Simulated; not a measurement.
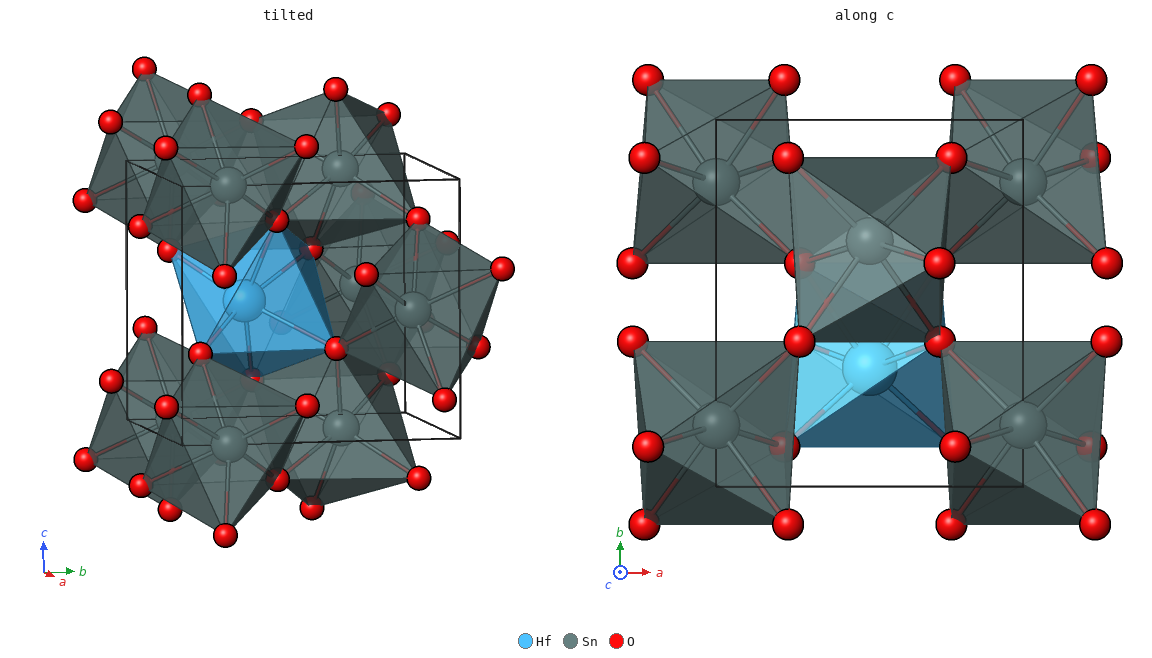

The figure gives a polyhedral picture of the atoms, viewed slightly off an axis and along the c axis. The edges of the conventional unit cell are marked. A few atoms beyond the faces are included.

HfSn₃O₈, space group P2 (No. 3), a = 4.799 Å, b = 5.730 Å, c = 5.227 Å, α = 90.00°, β = 90.76°, γ = 90.00°. The initial geometry was a structure type filled with these elements by a generator (whether the compound takes this form wasn't checked). Earlier steps of the study may have refined or changed the cell and positions. It was run through an electronic-structure code as a DFT input.

This one geometry was computed with an electronic-structure code (DFT, plane waves, PAW) at five levels of theory: PBE, r2SCAN, PBE0, PBE with spin-orbit coupling and HSE06. It was relaxed beforehand with r2SCAN.

### Which level gives the highest pressure at this volume, and what does that say about its equilibrium volume?

Highest: PBE (7.2 GPa) and PBE with spin-orbit coupling (7.1 GPa), which points to the largest equilibrium volume. Lowest, with the smallest volume: PBE0 (-1.1 GPa) and HSE06 (-1.1 GPa). Levels within 0.5 GPa of each other can't be told apart.

### How does the band gap change with the level of theory?

PBE with spin-orbit coupling: a gap of 2.39 eV, indirect; PBE: a gap of 2.39 eV, indirect; r2SCAN: a gap of 3.03 eV, indirect; HSE06: a gap of 4.10 eV, indirect; PBE0: a gap of 4.83 eV, indirect.

### Collect the results in a table.

| level | cutoff (eV) | k-mesh of the run's cell | gap (eV) | pressure (GPa) |
| --- | --- | --- | --- | --- |
| PBE | 420 | 6×6×4 | 2.39 | 7.2 |
| r2SCAN | 500 | 6×6×4 | 3.03 | 0.0 |
| PBE0 | 420 | 4×4×4 | 4.83 | -1.1 |
| PBE with spin-orbit coupling | 420 | 6×6×4 | 2.39 | 7.1 |
| HSE06 | 420 | 4×4×4 | 4.10 | -1.1 |

Gaps are taken on the k-mesh, the band path or extra points of each run.

Timing: 5 timed runs behind this (inputs of 12 atoms) took 7.4 s to 1.9 min of wall time each (median 18 s), on one NVIDIA H100 GPU, with 2 threads of AMD EPYC 7R13 (Zen 3). Among them: r2SCAN single point, 7.4 s; PBE band structure, 8.6 s; PBE0 single point, 1.7 min; HSE06 single point, 1.9 min. Each time covers all that its run computed. The hosts were shared, so the times are rough. The program was a development build.
